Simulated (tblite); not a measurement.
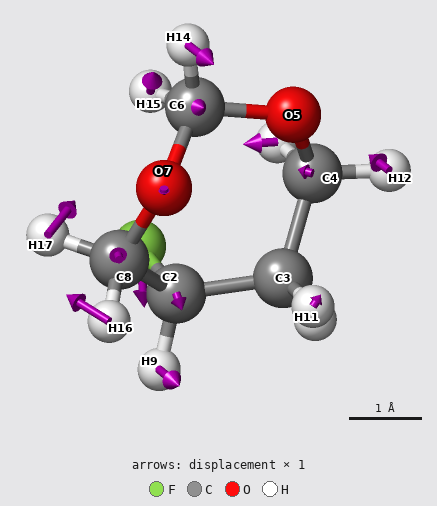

A relaxation of C₅H₉FO₂. The starting structure is drawn; purple arrows show the displacements, at their true length. The two geometries are superimposed by the best rigid fit.

Style: ball-and-stick. Shown at a tilt.

Method: GFN2-xTB geometry optimisation, gas phase (tblite). 

### What happened in the run?

The largest moves after the best rigid fit, 0.88 Å, are those of F and H atoms. Largest moves by element: H 0.88 Å, F 0.87 Å, C 0.31 Å, O 0.12 Å. Among the contacts that change: C–C 1.502 → 1.526 Å, C–O 1.409 → 1.390 Å, C–F 1.370 → 1.387 Å, C–H 1.108 → 1.091 Å. Bond angles that change, for instance: O–C–O 110.8° → 115.1°, O–C–H 113.8° → 109.6°, H–C–H 106.8° → 110.1°. Groups turn about C–C by about 45°, C–O by about 30°, C–C by about 25°. The energy falls by 2.78 kcal/mol in 85 geometry steps.

Run time: the GFN2-xTB geometry optimisation behind this (17 atoms in its input) took 0.77 s on one thread of Arm Neoverse N1, with a peak memory of 0.18 GiB. The host was shared with other jobs.
